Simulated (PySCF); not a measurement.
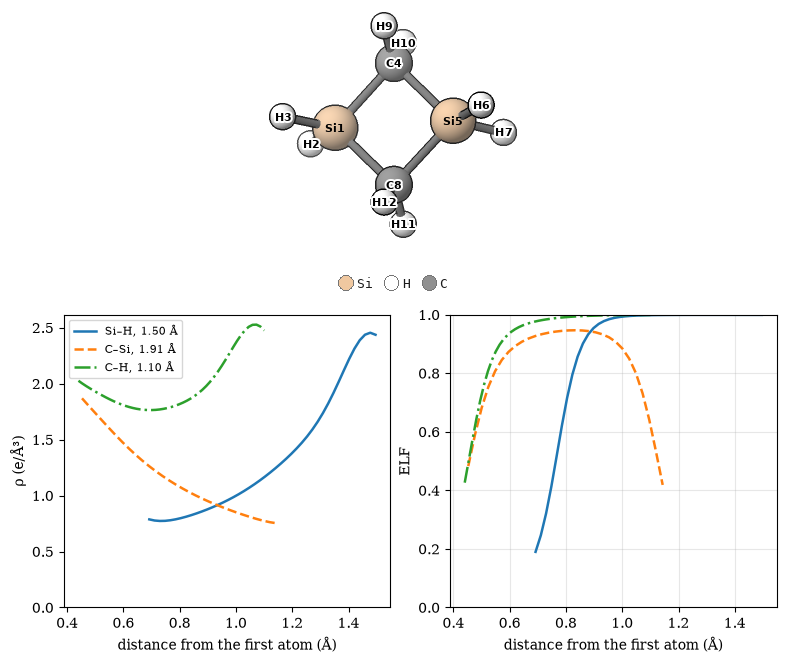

The picture shows: C$_{2}$H$_{8}$Si$_{2}$. Electron density and ELF along straight lines between neighbouring atoms. The curves leave out the atomic cores. The structure is drawn too.

Geometry: PBE0-D3(BJ)/def2-SVP.

Method: PBE0/pcSseg-1, SCF density, gas phase, non-relativistic in PySCF.

```csv
atom,x (Å),y (Å),z (Å)
Si,0.7177,-0.5286,0.9929
H,1.9432,0.0865,1.5909
H,0.4366,-1.8182,1.6980
C,0.7785,-0.6870,-0.9061
Si,-0.6808,0.5367,-0.9855
H,-1.9117,-0.0181,-1.6306
H,-0.3375,1.8358,-1.6435
C,-0.7776,0.6516,0.9152
H,0.5491,-1.6959,-1.2825
H,1.7089,-0.3477,-1.3855
H,-0.6092,1.6557,1.3328
H,-1.7019,0.2466,1.3549
```

### Compare the contacts.

Si–H (1.50 Å): the density is about 0.77 e/Å³ at the midpoint; the ELF climbs to about 1 towards the hydrogen, as it does in any bond to H.
C–Si (1.91 Å): ρ at the midpoint is about 0.89 e/Å³; the ELF peaks at about 0.95 between the atoms: a covalent bond.
C–H (1.10 Å): ρ is about 1.9 e/Å³ halfway; the ELF climbs to about 1 towards the hydrogen (an ordinary covalent bond to hydrogen).

Time and hardware: the PBE0/pcSseg-1 NMR shielding run behind this (12 atoms in its input) took 6.2 s of wall time on one thread of AMD EPYC 9R45, with a peak memory of 0.68 GiB. The host was shared with other jobs, which can slow a run.
